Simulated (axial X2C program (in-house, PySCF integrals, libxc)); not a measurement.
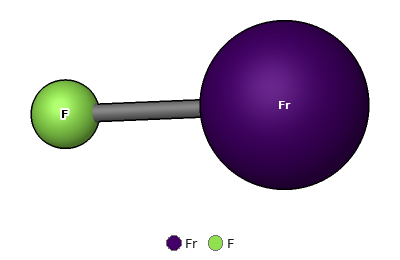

The molecule at the reference distance of 2.519 Å.

# FrF⁻: relativistic diatomic calculation

FrF⁻, single determinant with M_S = 1/2 and |Λ| = 0. Computed at this level: PBE0, spin-free X2C-1e, Fr dyall-av2z, F dyall-av2z (cores contracted) (axial X2C program (in-house, PySCF integrals, libxc)).

**The input**
```
{"zs": [87, 9], "q": -1, "bas": ["dyall-av2z", "dyall-av2z"], "levels": ["PBE0", "HF", "BP86", "TPSSh"], "cc": false, "r0": 2.009, "npts": 10, "nst": 2, "ntry": 6}
```

The line is the task of a batch: nuclear charges, charge, bases, the levels to run, a first guess of the distance and further settings. This report covers PBE0 without spin-orbit coupling. The log is that of the reference distance 2.519 Å, started from orbitals converged before.

The run was one of a batch that the task file lists, launched with:
```bash
python <driver script> task.json out
```

**Output**
```
spin-free X2C-1e  PBE0
basis functions 178  fitting functions 1010  grid points 5083
iter        total energy     max residual
   1     -24365.261839622     5.17e-06
   2     -24365.261839639     5.84e-06
   3     -24365.261839643     2.92e-06
   4     -24365.261839646     2.23e-06
   5     -24365.261839647     4.65e-07
converged
one-electron -33538.83082431  Coulomb 9458.32488493  exact exchange -110.59928940  xc functional -338.64480307  nuclear repulsion 164.48819220
```

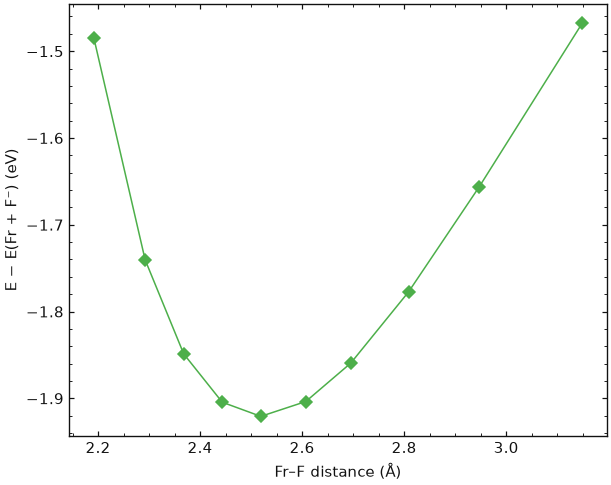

Energy at 10 bond lengths, for one set of occupations held fixed; the line joins the points. A polynomial of degree 6 through 9 points gives rₑ = 2.520 Å, ωₑ = 279.9 cm⁻¹, ωₑxₑ = 1.8 cm⁻¹ and Bₑ = 0.1517 cm⁻¹. The minimum lies 1.92 eV below Fr + F⁻, each computed as one determinant at the same level.

**What the run reported**

- outcome: converged; a filled level lies above zero
- bond length rₑ: 2.520 Å
- ωₑ: 279.9 cm⁻¹
- energy at the minimum: −24365.26184 hartree
- depth below the fragments: 1.92 eV
- largest ⟨S²⟩ along the curve: 0.75
- hardware: 1 CPU thread, shared host
- wall time: 7.9 s

**What is odd here**

This input holds a deliberate oddity: far start. The program ran to the end. Its numbers are those of the input as typed; this run alone doesn't show how far the oddity moves them. The highest filled level (PBE0, up to 0.43 eV) lies above zero. That is common for anions, where the functional's self-interaction leaves the outer electrons unbound; only the finite basis holds them, so such levels depend on it.
